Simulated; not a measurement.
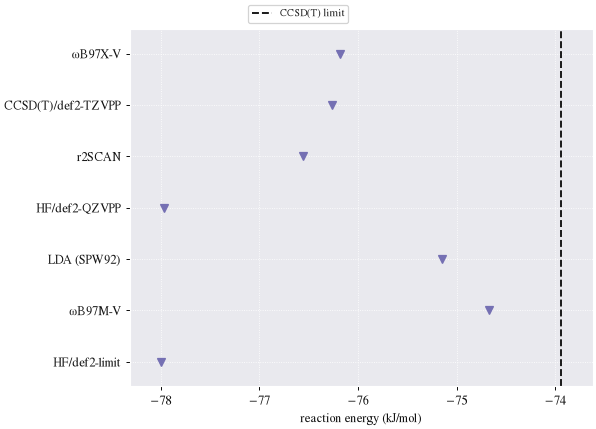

Electronic reaction energy of HfN₂H₆O₂ ([NH2][Hf]([NH2])([OH])[OH]) + CH₄O (CO) → CH₇HfNO₃ (C[O][Hf]([NH2])([OH])[OH]) + NH₃ (N) (SMILES in brackets) at several levels (functionals in def2-TZVPP unless a basis is named), isolated molecules at PBE0-D4 triple-zeta geometries, minima by their frequencies, no zero-point or thermal terms. The line is frozen-core CCSD(T) at the basis limit (MP2 extrapolated from triple and quadruple zeta, plus CCSD(T) less MP2 in a smaller set). No dispersion term is added to r2SCAN. The distance of CCSD(T)/def2-TZVPP to the limit includes basis error. Core potentials past Kr.

What do zero-point energy and temperature add?

Answer. Zero-point change −1.1 kJ/mol; at 298.15 K and 1 bar the CCSD(T) limit plus thermal terms gives an enthalpy of reaction of −72.0 and a free energy of −75.4 kJ/mol (harmonic PBE0-D4 modes, ideal gas).

Give the values.

Answer.
```tsv
level	kJ/mol	less CCSD(T) limit
ωB97X-V	−76.2	−2.2
CCSD(T)/def2-TZVPP	−76.3	−2.3
r2SCAN	−76.6	−2.6
HF/def2-QZVPP	−78.0	−4.0
LDA (SPW92)	−75.1	−1.2
ωB97M-V	−74.7	−0.7
HF/def2-limit	−78.0	−4.0
CCSD(T) limit	−73.9	0.0
```

Note: outer-core shells are correlated without core-valence functions, which makes the correlated values less sure; spin-orbit coupling is left out, and with Hf it can shift these values; one conformer of each flexible molecule.
